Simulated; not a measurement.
# LuBW3: from a guess to a relaxed structure, part 2 of 2

Where does this trial cell of LuBW3 go when cell and atoms are let free?

DFT PBE, scalar-relativistic, plane waves, PAW. Earlier steps stand in the parts before.

### 4 Full relaxation

The end of the coarse run is made exact in the group found at a tolerance of 0.06 Å and reduced to its primitive cell.

input.yaml

```yaml
crystal:
  lattice:
    - [5.4362464833, 0.0, 0.0]
    - [-2.7181232417, 4.7079275558, 0.0]
    - [0.0, 0.0, 4.6641190939]
  atoms:
    - { symbol: Lu, position: [0.0, 0.0, 0.0] }
    - { symbol: B, position: [0.0, 0.0, 0.5] }
    - { symbol: W, position: [0.5, 0.0, 0.0] }
    - { symbol: W, position: [0.0, 0.5, 0.0] }
    - { symbol: W, position: [0.5, 0.5, 0.0] }
basis:
  ecutwfc: 420
kpoints:
  mp_grid: { grid: [12, 12, 8] }
hamiltonian:
  xc: pbe
scf:
  occupations: { method: gaussian, width: 0.1 }
output:
  forces: true
  stress: true
  eigenvalues: true
  write_density: true
  write_potential: true
  elf: true
  volumetric_format: npy
relax:
  adjacent_minimum: "off"
  f_tol: 0.01
  max_steps: 80
  cell: { stress_tol: 0.05 }
```

The run is started by

```sh
$ dft run input.yaml --threads 1 --pin off --max-ram 2560MiB --backend cpu --events-out ev --progress --plain --runs-dir out
```

What it wrote, shortened:

```text
Warning: RAYON_NUM_THREADS=1 ignored (pool sized by the plan → 1); use --threads N
[...]
Pseudopotentials: kind: paw
Pseudopotential: Lu, paw, valence charge 25, recommended cutoff 420 eV (normal), Lu.paw
Pseudopotential: B, paw, valence charge 3, recommended cutoff 420 eV (normal), B.paw
Pseudopotential: W, paw, valence charge 14, recommended cutoff 420 eV (normal), W.paw
Functional definition: PBE
[...]
Crystal: 5 atoms, lattice volume = 119.371 Å³
Basis set: ecut = 420 eV, 2301 PW (Γ), exchange–correlation on 80×80×64 points (8 copies of the dense FFT grid, shifted against one another)
Bands: 42, of which v1, the nominal top of the filled ones, is band 35 counted from 1 (34 counted from 0)
Symmetry: 24 space group operations
Space group: P6/mmm (ITA 191), of the structure as read, at distance tolerance 4.9e-5 Å
k-points: 95 of 1152
[...]
  atom   5  W      0.00000000    -0.00000000     0.00000000
[...]
--- Stress (GPa, compression-positive) ---
        0.003032      -0.000000       0.000000
       -0.000000       0.003032       0.000000
        0.000000       0.000000       0.012147
  P = ⅓ Tr σ = 0.0061 GPa (0.061 kbar)
--- Band table (eV; the first three rows and the last of 95) ---
[...]
--- Relaxed structure (4 steps of the walk, 4 accepted, 1 SCFs on fresh bases) ---
  F+E_penalty+E_count = -46029.47020516 eV   max|allowed force component| = 1.263e-29 eV/Å   (the final SCF, on the basis selected at the relaxed cell)
  cell:  # Å, volume = 120.0324 Å³
    - [5.440422240107701, 2.8889737749063107e-11, 0.0]
    - [-2.7202111200788694, 4.711543867232666, 0.0]
    - [0.0, 0.0, 4.68276878096741]
  atoms:
    - { symbol: Lu, position: [5.337831347715709e-36, -3.089423798906656e-36, 0.0] }
    - { symbol: B, position: [2.2294416211447234e-36, 1.8110415372572515e-36, 0.5] }
    - { symbol: W, position: [0.5, -4.0389678347315804e-28, 0.0] }
    - { symbol: W, position: [0.0, 0.49999999999999994, 0.0] }
    - { symbol: W, position: [0.5, 0.49999999999999994, 0.0] }
```

It took 2.8 min on 1 thread of Arm Neoverse V2, shared host; peak memory 0.64 GiB.

The steps of the relaxation:

| step | E - E(step 1) (eV/cell) | largest force component (eV/Å) | pressure (GPa) | volume (Å³) |
| --- | --- | --- | --- | --- |
| 1 | 0.0000 | 0.0000 | 0.31 | 119.37 |
| 2 | 0.0001 | 0.0000 | -0.29 | 120.22 |
| 3 | -0.0004 | 0.0000 | -0.01 | 119.98 |
| 4 | -0.0004 | 0.0000 | 0.01 | 120.03 |
| 5 | -0.0006 | 0.0000 | 0.01 | 120.03 |

Step 1 is the start. Step 5 repeats the geometry before it on a plane-wave basis chosen anew for that cell, so its energy need not be comparable with the rows above.

|  | before | after | change |
| --- | --- | --- | --- |
| a (Å) | 5.436 | 5.440 | +0.1 % |
| b (Å) | 5.436 | 5.440 | +0.1 % |
| c (Å) | 4.664 | 4.683 | +0.4 % |
| volume (Å³/atom) | 23.87 | 24.01 | +0.6 % |
| shortest distance (Å) | 2.332 | 2.341 | +0.4 % |
| space group (0.01 Å) | P6/mmm | P6/mmm | same |

The run keeps the 24 symmetry operations of the start, so it could not have lowered the symmetry.

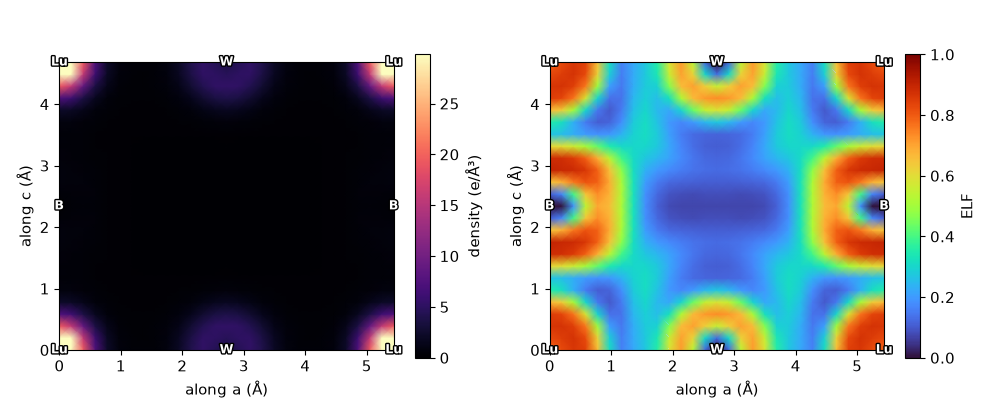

Density (left) and ELF (right) in a lattice plane of the grid's cell (edges 5.44 and 4.68 Å, at 0.000 of the third edge), which holds Lu and B and W. Only atoms in the plane are labelled; the density scale stops at 29.83 e/Å³. Both are smooth fields of the valence electrons: close to the nuclei they are not physical.

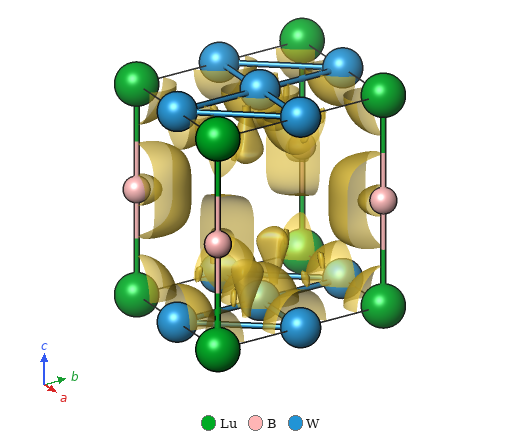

Surface of ELF = 0.50, drawn in one cell.

Maxima of ELF outside the ion cores: 0.90 in the shell around B, 0.6 Å from B; 0.56 between the atoms, 1.7 Å from W.

### 5 Changing settings: chi_scale 0.0, scf.algorithm direct_min

input.yaml

```yaml
crystal:
  lattice:
    - [5.4404222401, 0.0, 0.0]
    - [-2.7202111201, 4.7115438672, 0.0]
    - [0.0, 0.0, 4.682768781]
  atoms:
    - { symbol: Lu, position: [0.0, 0.0, 0.0] }
    - { symbol: B, position: [0.0, 0.0, 0.5] }
    - { symbol: W, position: [0.5, 0.0, 0.0] }
    - { symbol: W, position: [0.0, 0.5, 0.0] }
    - { symbol: W, position: [0.5, 0.5, 0.0] }
basis:
  ecutwfc: 420
kpoints:
  mp_grid: { grid: [12, 12, 8] }
hamiltonian:
  xc: pbe
scf:
  occupations: { method: gaussian, width: 0.1 }
  initial_density: { chi_scale: 0.0 }
  algorithm: direct_min
output:
  forces: true
  eigenvalues: true
  stress: true
```

The run is started by

```sh
$ dft run input.yaml --threads 1 --pin off --max-ram 2560MiB --backend cpu --events-out ev --progress --plain --runs-dir out
```

What it wrote, shortened:

```text
Warning: RAYON_NUM_THREADS=1 ignored (pool sized by the plan → 1); use --threads N
[...]
[... 5 set-up lines as earlier in the session ...]
[...]
Crystal: 5 atoms, lattice volume = 120.032 Å³
Basis set: ecut = 420 eV, 2313 PW (Γ), exchange–correlation on 80×80×64 points (8 copies of the dense FFT grid, shifted against one another)
Bands: 42, of which v1, the nominal top of the filled ones, is band 35 counted from 1 (34 counted from 0)
[... 2 set-up lines as earlier in the session ...]
k-points: 95 of 1152
[...]
SCF converged after 7 iterations
Stability not checked: this state was not tested for a lower state beside it, because a direct minimisation reached the state, and no test of it is asked (direct_minimisation; see scf.lower_state_search)
Free energy (F): -46029.470205 eV
[...]
E sigma→0 (E₀):  -46029.454220 eV
Entropy (-TS):   -0.031970 eV (-6.394 meV/atom)
Fermi energy:    11.150522 eV
[...]
--- Forces (eV/Å), atoms counted from 1 ---
  atom   1  Lu     0.00000000    -0.00000000     0.00000000
  atom   2  B      0.00000000    -0.00000000     0.00000000
  atom   3  W     -0.00000000     0.00000000     0.00000000
  atom   4  W      0.00000000     0.00000000     0.00000000
  atom   5  W     -0.00000000     0.00000000     0.00000000
[...]
--- Stress (GPa, compression-positive) ---
        0.003084      -0.000000       0.000000
       -0.000000       0.003084       0.000000
        0.000000       0.000000       0.011944
  P = ⅓ Tr σ = 0.0060 GPa (0.060 kbar)
--- Band table (eV; the first three rows and the last of 95) ---
[...]
```

Wall time 2.5 min (1 thread of Arm Neoverse V2, shared host); peak memory 1.2 GiB.

```
    run     ending  energy change  pressure (GPa)  gap (eV)  force (eV/Å)  cycles     time
 step 4  converged              0             0.0      0.00          0.00       -  2.8 min
variant  converged   0.0 meV/atom             0.0      0.00          0.00       7  2.5 min
```

Same state: the changed start and solver leaves the energy within 0.5 meV/atom.

### 6 Outcome

This closing draws on all 2 parts. Changes of volume or cell count from the first structure of part 1.

```
                              quantity                                                                       value
symmetry at the end (tolerance 0.05 Å)                                                space group P6/mmm (No. 191)
                     conventional cell  a = 5.440 Å, b = 5.440 Å, c = 4.683 Å, α = 90.00°, β = 90.00°, γ = 120.00°
                                volume                                                               24.01 Å³/atom
              energy over the elements                                                               +2.67 eV/atom
                       gap on the mesh                                                                none (metal)
```

**Reading.** The space group P6/mmm (No. 191) is kept, and the volume per atom grows by 36.4 % from the first guess. The formation energy is positive, so the separate elements lie lower. No finished test with a distortion of lower symmetry is shown, so the end may be a saddle point. The runs treat Lu, W without spin-orbit coupling.
